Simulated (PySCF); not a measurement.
# C$_{2}$H$_{10}$Al$_{2}$: what the fields show

The calculation's input:

```
{"job": {"kind": "nmr", "xc": "PBE0", "basis": {"default": "pcSseg-1", "Al": "pcSseg-2"}}, "charge": 0, "multiplicity": 1}
Al     0.107635    -0.822347     0.999665
H      0.204463    -0.225349     2.467470
H      0.117595    -2.378714     0.683647
C     -1.678683     0.064122     0.235953
Al    -0.112823     0.794012    -1.010680
H     -0.135414     2.360082    -0.752250
H     -0.212531     0.140725    -2.454423
C      1.682114    -0.050757    -0.214135
H     -2.256977     0.175243    -0.701532
H     -2.106428    -0.879622     0.625647
H     -1.988954     0.871603     0.914456
H      2.245748    -0.152061     0.733042
H      2.091252     0.906049    -0.592424
H      2.023572    -0.846783    -0.891216
```

Command:

```sh
OMP_NUM_THREADS=1 python probes_run.py task.json out
```

Geometry: PBE0-D3(BJ)/def2-SVP.

Theory: PBE0/pcSseg-1 Al:pcSseg-2, SCF density, gas phase, non-relativistic in PySCF 2.14.0.

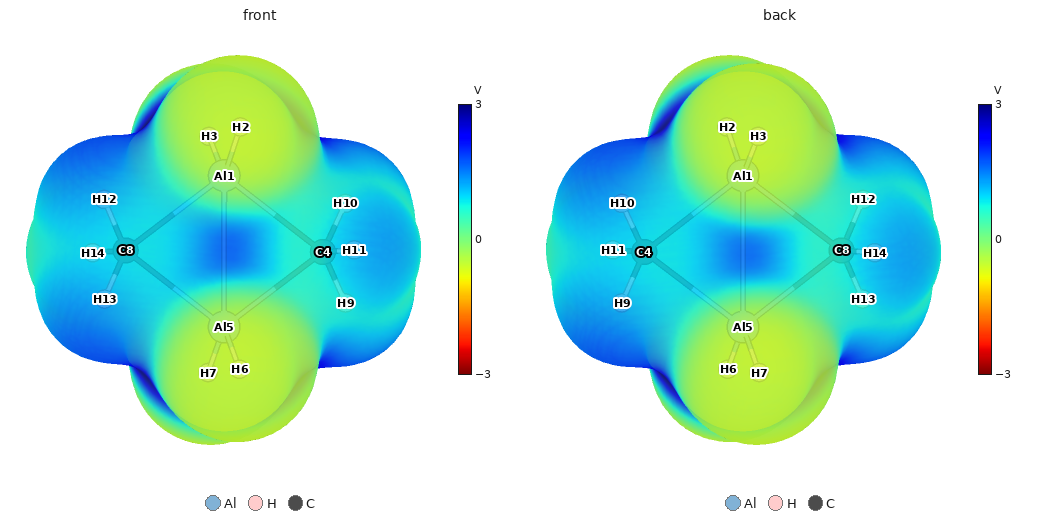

Figure 1. The molecular electrostatic potential painted on the density surface at 0.004 e/bohr³, seen from the front and from behind; red is negative and blue positive.

> Describe the electrostatic potential map.

The most negative region (about −0.6 V) lies over H2, H3, H6 and H7, the most positive (about +2.8 V) over Al1 and Al5.

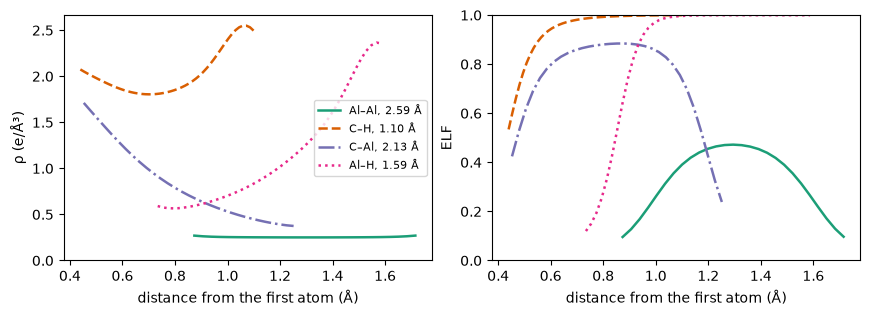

Figure 2. Electron density and electron localisation function along straight lines between neighbouring atoms. The curves leave out the atomic cores.

> What can be read from the curves?

Al–Al (2.59 Å): the density is about 0.25 e/Å³ at the midpoint; the ELF is about 0.45 at the midpoint.
C–H (1.10 Å): ρ at the midpoint is about 1.9 e/Å³; the ELF climbs to about 1 towards the hydrogen, as it does in any bond to H: an ordinary covalent bond to hydrogen.
C–Al (2.13 Å): the density is about 0.47 e/Å³ at the midpoint; the ELF peaks at about 0.90 between the atoms, as expected for a shared but strongly polarised pair.
Al–H (1.59 Å): ρ is about 0.57 e/Å³ halfway; the ELF climbs to about 1 towards the hydrogen.

Time and hardware: the PBE0/pcSseg-1 Al:pcSseg-2 NMR shielding run behind this (14 atoms in its input) took 23 s of wall time on one thread of Arm Neoverse V1, with a peak memory of 0.96 GiB. The host was shared, so the time is rough.
